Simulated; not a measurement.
# STM images of Ni(531)

Constant-current images of Ni(531), simulated with PBE, 14 × 14 k-points in the plane, at a sample bias of −0.4 V and +0.4 V. Heights count from the topmost atom.

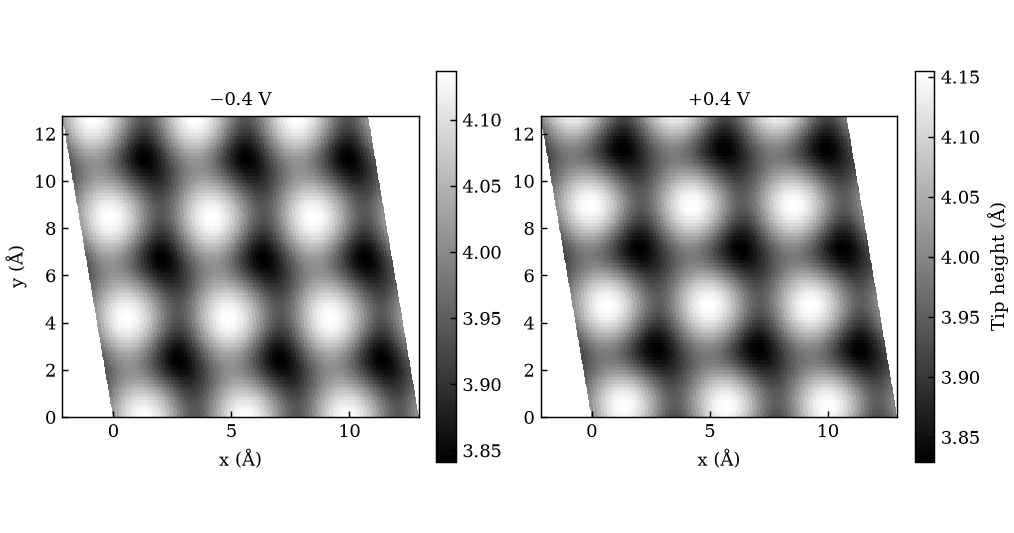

At −0.4 V, where electrons tunnel out of filled states of the sample, the tip stands highest 0.5 Å beside a Ni atom of the outermost layer, and its height varies by 0.30 Å. At +0.4 V, where electrons tunnel into empty states of the sample, the tip stands highest over a Ni atom of the outermost layer, and its height varies by 0.33 Å. The images rest on the density of states at the tip's centre (Tersoff–Hamann), without a real tip's shape or forces.

Run time: 6.1 min on 4 threads of Intel Xeon 6975P-C (Granite Rapids), shared host (SCF and DOS, PBE, spin-polarised, Ni, 11 atoms, k-mesh 14×14×1, cutoff 420 eV).
